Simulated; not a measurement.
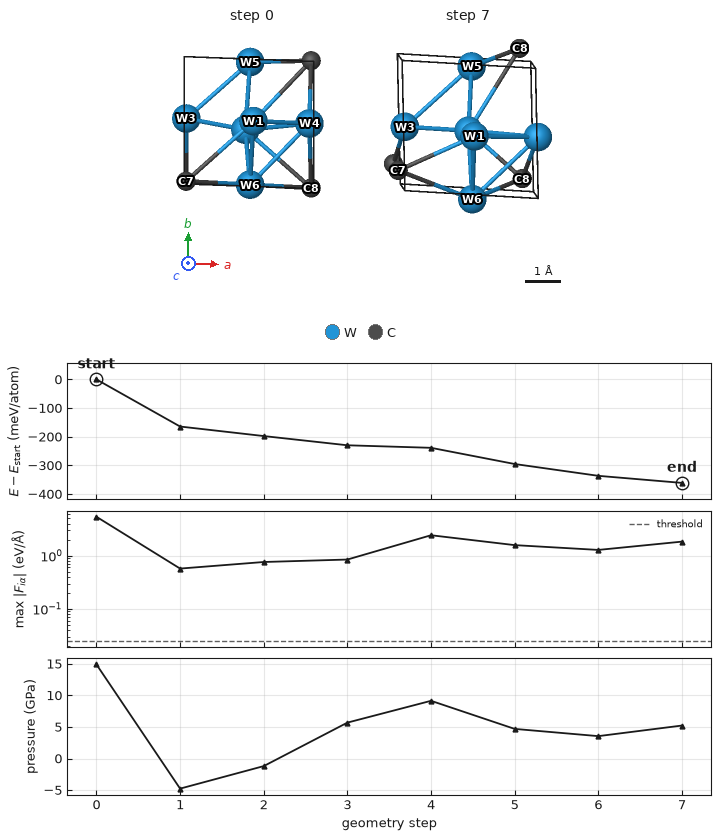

First and last geometry of a relaxation of a crystal of W3C (a generated structure, set up in P1) (coarse preliminary run), with the history of the run. The picture is a ball-and-stick view of the cell of the calculation, seen along the c axis.

All numbers below come from an electronic-structure code, DFT PBE, scalar-relativistic, plane waves, PAW. Set-up: plane-wave cutoff 420 eV; k-point mesh 6 × 6 × 4; occupations gaussian; smearing width 0.2 eV; no spin polarisation; cell and atoms relaxed; force threshold 0.025 eV/Å; at most 60 steps.

Q: Did the run converge, and what did it change?

A: The run was cut off at its time limit before the relaxation converged, so the last structure is only a point on the way. The energy falls by 361 meV per atom in 7 geometry steps. The largest force component goes from 5.4 to 1.8 eV/Å. The pressure goes from 14.90 to 5.22 GPa. The largest move relative to the cell is that of a C atom, 0.68 Å along [−1 3 −1]. By element the largest moves are C 0.68 Å, W 0.33 Å. Cell: a 3.820 → 3.933 Å (+3.0 %), b 3.743 → 3.832 Å (+2.4 %), c 7.607 → 7.724 Å (+1.5 %), α 90.2° → 93.2°, β 88.2° → 86.1°, γ 92.1° → 94.6°. Volume +6.5 %. Near-neighbour distances that change, for instance: C–W 2.670 → 3.654 Å, C–W 2.798 → 3.698 Å, C–W 2.650 → 3.508 Å, C–W 2.875 → 3.598 Å. The space group stays P1 (No. 1).

The PBE cell relaxation behind this (8 atoms in its input) was stopped at its time limit after 9.8 min of wall time on one thread of Intel Xeon at 2.5 GHz (Skylake/Cascade Lake), with a peak memory of 0.6 GiB. Launch command: `dft run input.yaml --threads 1 --pin off --max-ram 2560MiB --backend cpu --events-out ev --progress --plain --runs-dir out`. The host was shared, so the time is rough. The program was a development build.
